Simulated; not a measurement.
# GeCl₂: crystal structure

GeCl₂ (space group Cmcm, No. 63), a = 6.525 Å, b = 6.600 Å and c = 12.976 Å. Cell and atoms were relaxed with PBEsol.

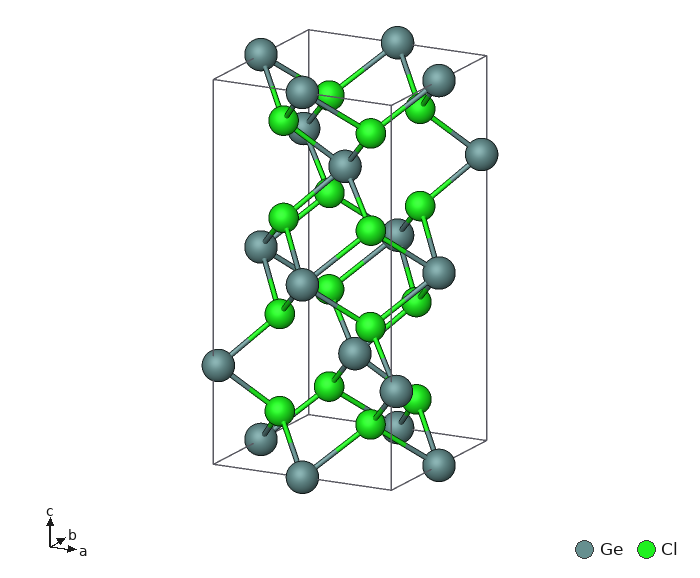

Thin lines mark the conventional cell.

Of the 8 Ge atoms in the cell, 4 have eight Cl neighbours, 2.80–2.85 Å away, at the corners of a cube. The other 4 have four Cl neighbours, 2.60 Å away. Each Cl has three Ge neighbours, one at 2.60 Å and two at 2.80–2.85 Å. Taken together, the bonds run through the whole crystal in three dimensions.

With 8 formula units in a cell of 558.8 Å³ the density is 3.41 g/cm³. The structure was constructed for the calculation and doesn't come from an experiment.

The run (cell relaxation, PBEsol, GeCl2, 12 atoms, k-mesh 6×6×2, cutoff 420 eV) took 55 s on 4 threads of Arm Neoverse V2, shared host.
